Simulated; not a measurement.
# Relaxation around a Te vacancy in CdTe

A Te vacancy in CdTe, a crystal with space group F4̄3m: charge state +2, in a supercell of 53 atoms. The atoms were relaxed with r²SCAN.

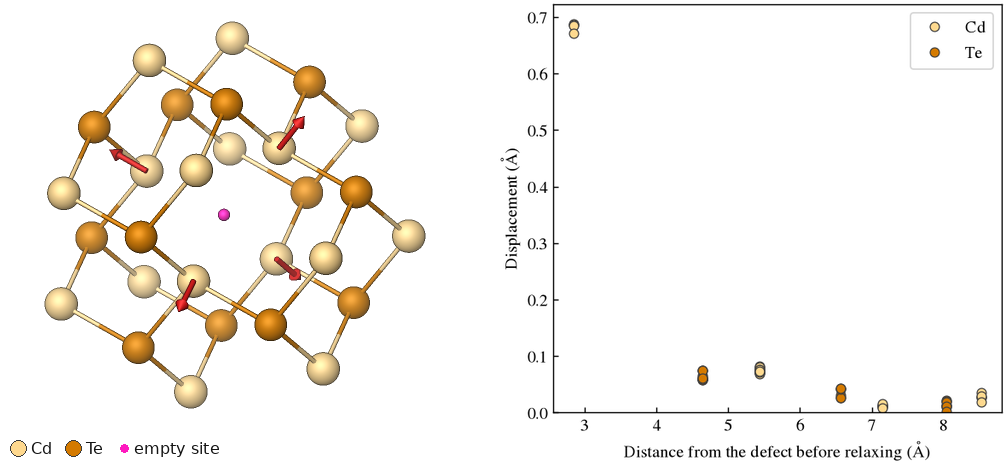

Left: the surroundings of the defect before relaxing, with arrows 2 times as long as the displacements. Right: how far each atom moves.

The nearest neighbours of the empty site are four Cd. Their distance from it grows from 2.84 to 3.52 Å on average. The largest displacement is 0.69 Å; beyond 7.0 Å, half the shortest distance between a defect and its periodic image, no atom moves by more than 0.04 Å.

Run time: 18 s on 1 × NVIDIA H100 80GB HBM3 with 5 threads of AMD EPYC 7R13 (Zen 3), shared host (relaxation of atoms, r2SCAN, Cd27Te26, 53 atoms, charge +2, k-mesh 1×1×1, cutoff 500 eV).
